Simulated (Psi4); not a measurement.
SiNH₄F, SMILES N[SiH2]F, geometry in Å:

```xyz
7

N     -0.7627     0.3553    -0.6309
Si     0.5366    -0.1091     0.3751
F      0.5076    -1.6754     0.8313
H     -0.7925     0.0962    -1.6100
H     -1.6926     0.5066    -0.2581
H      0.4636     0.6840     1.6299
H      1.8028     0.0733    -0.3816
```

Unscaled harmonic wavenumbers and double-harmonic intensities, PBE0/def2-SVP (dispersion D4) in Psi4 1.11, at a geometry relaxed at this level, isolated molecule. Modes within 2 cm⁻¹ of each other count as one line, with their intensities summed. Lorentzian lines of 8 cm⁻¹ full width. Close modes add up in the curve.

> Predict the infrared spectrum.

The most intense lines lie at 980.9 cm⁻¹ (302.4 km/mol), 404.5 cm⁻¹ (208.7 km/mol) and 2276.6 cm⁻¹ (167.5 km/mol). It has no imaginary mode, so it is a minimum.

```csv
cm⁻¹,km/mol
274.7,12.3
291.2,32.9
404.5,208.7
551.6,31.4
806.8,30.8
828.7,41.5
898.1 (×2),102.9
939.9,127.7
980.9,302.4
1545.3,54.2
2270.1,72.9
2276.6,167.5
3621.2,39.4
3721.7,49.3
```

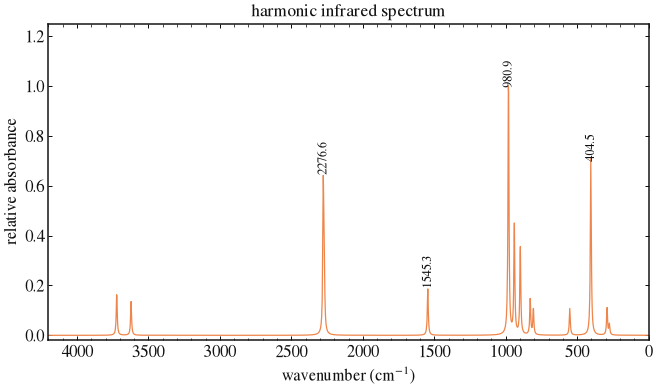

Caveats: double-zeta basis.

The Psi4 run behind this (7 atoms in its input) took 2.4 min (wall time) on one thread of Intel Xeon 6975P-C (Granite Rapids). Launch command: `psi4 -n 1 calc.dat calc.out`. The host was shared with other jobs, which can slow a run.
